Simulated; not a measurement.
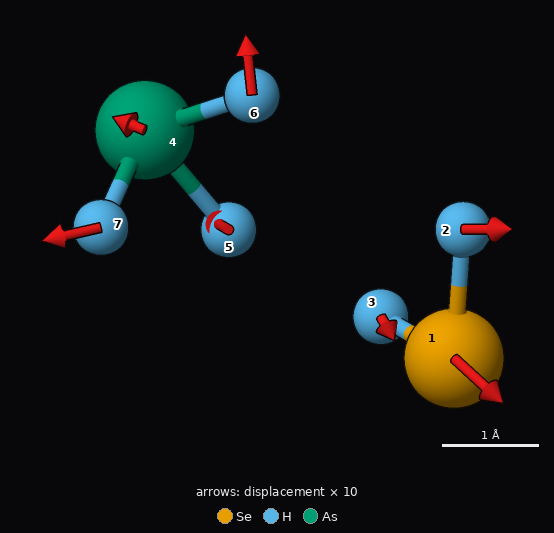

This is a relaxation of AsH₅Se (coarse preliminary run). The starting structure is drawn; red arrows show the displacements, 10 times their true length. The two geometries are superimposed by the best rigid fit.

Style: ball-and-stick. Shown from a free direction.

Computed with RKS PBE-D4/def2-SVP.

The input:
```yaml
crystal:
  periodic: [false, false, false]
  atoms:
    - {symbol: Se, position_ang: [-0.382400, -0.265300, -2.396400]}
    - {symbol: H, position_ang: [1.022300, -0.084900, -2.150500]}
    - {symbol: H, position_ang: [-0.714700, 0.284500, -1.105500]}
    - {symbol: As, position_ang: [0.155900, 0.182200, 2.034500]}
    - {symbol: H, position_ang: [-0.931800, 0.773700, 1.187700]}
    - {symbol: H, position_ang: [1.094100, 0.287500, 0.870000]}
    - {symbol: H, position_ang: [-0.243500, -1.177700, 1.560300]}
basis:
  gaussian: {orbitals: def2-SVP}
hamiltonian: {xc: pbe, dispersion: d4}
relax: {f_tol: 0.03, max_steps: 250}
```

Launched with:
```bash
dft run in.yaml --threads 4 --pin off --events-out ev --progress --plain --max-ram 9574MiB
```

> What did the optimiser do to the structure, and how much energy did it gain?

Over 2 geometry steps the energy falls by 10.0 kJ/mol. Largest force component: 1.1 eV/Å at the start, 0.016 eV/Å at the end. The atom that moves furthest after the best rigid fit is Se1 (0.079 Å). Largest moves by element: Se 0.079 Å, H 0.077 Å, As 0.041 Å. Near-neighbour distances that change, for instance: Se1–H2 1.437 → 1.484 Å, As4–H7 1.495 → 1.540 Å, Se1–H3 1.442 → 1.485 Å, As4–H5 1.500 → 1.541 Å. The run took 2.5 s on 4 threads of Arm Neoverse V1, on a shared host.

Limits of the set-up: the start holds two separate molecules, 2.4 Å apart at their closest, whose relative position is a soft coordinate.
